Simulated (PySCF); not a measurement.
## C$_{8}$H$_{12}$N$_{2}$: NMR shielding calculation

System: C$_{8}$H$_{12}$N$_{2}$.
Method: GIAO PBE0/6-31G* NMR shielding, non-relativistic, gas phase (PySCF 2.14.0).

The geometry comes from this level: GFN2-xTB. Figures and captions count atoms from 1; the log counts them from 0 in places.

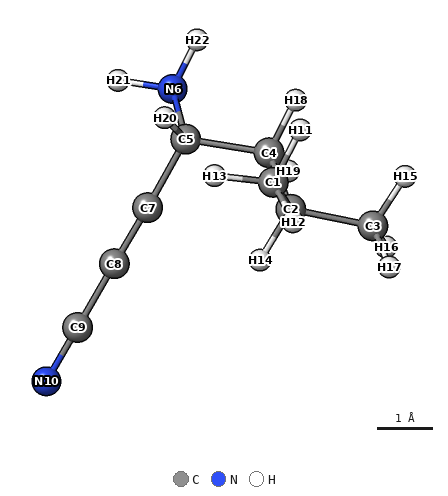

*The structure as given in the input (ball-and-stick view, seen at a tilt; atoms are numbered from 1 in the order of the input).*

Bond lengths as drawn: C–C 1.21 to 1.54 Å, C–H 1.09 to 1.11 Å, C–N 1.15 to 1.46 Å and H–N 1.01 Å.

Input
```
{"job": {"xc": "PBE0", "basis": "6-31G*", "kind": "nmr", "pop": false}, "charge": 0, "multiplicity": 1}
C     -1.668807     0.013064    -1.305710
C     -1.016535    -0.589599    -0.062667
C     -2.070789    -1.300848     0.783991
C     -0.315835     0.474657     0.787947
C      0.903261     1.129350     0.114692
N      1.531910     2.037900     1.070158
C      1.868583     0.120195    -0.270551
C      2.700070    -0.696906    -0.587265
C      3.618151    -1.631549    -0.957903
N      4.393295    -2.418918    -1.274600
H     -2.370426     0.796872    -1.026016
H     -2.215295    -0.753901    -1.849447
H     -0.926946     0.433288    -1.980576
H     -0.271390    -1.327215    -0.381605
H     -2.826883    -0.594753     1.121487
H     -1.616296    -1.762234     1.657462
H     -2.563075    -2.077795     0.204124
H     -1.028595     1.263132     1.042145
H      0.032714     0.025897     1.720058
H      0.578082     1.641706    -0.812818
H      2.366669     2.460137     0.679167
H      0.887725     2.776905     1.327078
```

The first line tells a small driver script what to run in PySCF; the rest is the geometry in Å.

Launched with:
```bash
OMP_NUM_THREADS=1 python <driver script> task.json out
```

Log
```
coarse grid: 18256 points
cycle   1  E = -420.9724098565  dE =  1.321e+00  |g| = 5.967e-01  |ddm| = 5.328e+00
cycle   2  E = -420.8556485083  dE =  1.168e-01  |g| = 9.325e-01  |ddm| = 2.718e+00
cycle   3  E = -421.0442641482  dE = -1.886e-01  |g| = 2.769e-01  |ddm| = 2.055e+00
cycle   4  E = -421.0623212009  dE = -1.806e-02  |g| = 5.165e-02  |ddm| = 4.129e-01
cycle   5  E = -421.0628946661  dE = -5.735e-04  |g| = 1.843e-02  |ddm| = 9.978e-02
cycle   6  E = -421.0629573271  dE = -6.266e-05  |g| = 1.005e-02  |ddm| = 2.321e-02
cycle   7  E = -421.0629814171  dE = -2.409e-05  |g| = 2.114e-03  |ddm| = 1.012e-02
cycle   8  E = -421.0629824815  dE = -1.064e-06  |g| = 4.091e-04  |ddm| = 2.602e-03
final grid: 176112 points
cycle   9  E = -420.9774694331  dE = -5.402e-05  |g| = 9.858e-03  |ddm| = 6.051e-02
cycle  10  E = -420.9774640555  dE =  5.378e-06  |g| = 1.107e-02  |ddm| = 2.422e-02
cycle  11  E = -420.9774941173  dE = -3.006e-05  |g| = 2.153e-03  |ddm| = 1.310e-02
cycle  12  E = -420.9774952217  dE = -1.104e-06  |g| = 5.922e-04  |ddm| = 2.195e-03
cycle  13  E = -420.9774953033  dE = -8.155e-08  |g| = 1.080e-04  |ddm| = 7.733e-04
cycle  14  E = -420.9774953059  dE = -2.614e-09  |g| = 3.378e-05  |ddm| = 1.539e-04
cycle  15  E = -420.9774953061  dE = -2.582e-10  |g| = 1.062e-05  |ddm| = 4.841e-05
```

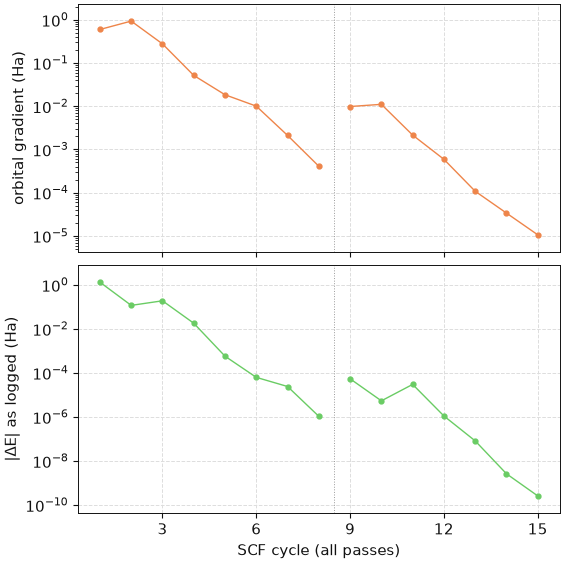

*Convergence of the self-consistent field: orbital gradient and size of the energy change against the SCF cycle. The dotted line marks the change from a coarse to the final integration grid.*

The first 8 cycles use a coarse grid, the final grid takes over at cycle 9, and the field converges after 15 cycles in all.

```
converged SCF energy = -420.9774953061

GIAO shielding tensors (ppm)
atom      isotropic    diamagn.    paramagn.     s11        s22        s33       span
  0 C      174.507     249.160     -74.653    161.546    167.627    194.347     32.802
  1 C      169.174     241.414     -72.240    164.832    167.485    175.205     10.374
  2 C      171.509     247.892     -76.383    153.210    165.827    195.489     42.279
  3 C      150.330     246.504     -96.175    128.360    148.317    174.312     45.951
  4 C      152.745     246.018     -93.272    138.599    149.328    170.310     31.711
  5 N      227.623     308.592     -80.968    185.357    246.934    250.578     65.221
  6 C      116.122     271.876    -155.754     20.203     27.123    301.042    280.839
  7 C      137.592     236.792     -99.200     74.891     81.079    256.807    181.916
  8 C       99.370     269.528    -170.157      4.029      4.184    289.897    285.868
  9 N        2.844     347.189    -344.345   -159.912   -152.194    320.637    480.549
 10 H       31.903      31.507       0.396     28.832     29.578     37.298      8.465
 11 H       31.257      31.189       0.068     27.127     28.903     37.742     10.616
 12 H       31.175      31.608      -0.433     26.037     31.057     36.431     10.394
 13 H       30.137      32.478      -2.341     25.783     29.381     35.246      9.463
 14 H       31.571      30.610       0.961     28.212     29.616     36.884      8.672
 15 H       31.215      30.416       0.799     26.746     29.407     37.493     10.747
 16 H       31.207      30.476       0.731     26.990     28.832     37.799     10.809
 17 H       31.165      32.364      -1.199     27.247     32.151     34.098      6.852
 18 H       30.323      31.755      -1.432     26.314     31.116     33.538      7.224
 19 H       28.049      30.995      -2.946     24.253     28.258     31.636      7.383
 20 H       31.631      26.833       4.797     24.115     29.517     41.260     17.145
 21 H       32.204      27.967       4.237     24.556     30.438     41.619     17.063
```

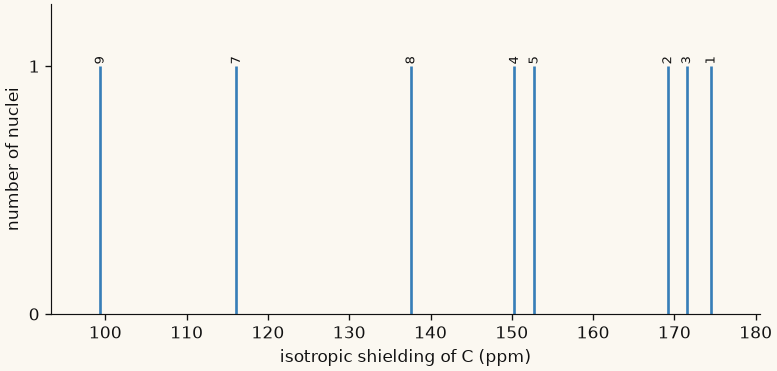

*Isotropic shieldings of the carbon nuclei in this fixed geometry, labelled by atom number; shielding grows to the right, so chemical shift grows to the left.*

The least shielded is C9 (99.4 ppm), the most shielded C1 (174.5 ppm).

Results in brief

- outcome: converged
- total energy: −420.977495 hartree
- HOMO: −7.24 eV
- LUMO: −0.92 eV
- dipole moment: 5.52 D
- isotropic shielding, C: 99.4 to 174.5 ppm
- isotropic shielding, N: 2.8 to 227.6 ppm
- isotropic shielding, H: 28.0 to 32.2 ppm
- hardware: 1 CPU thread, shared host
- wall time: 25 s
- peak memory: 0.82 GiB

Hardware: one thread of Arm Neoverse V1. The machine was shared with other jobs.
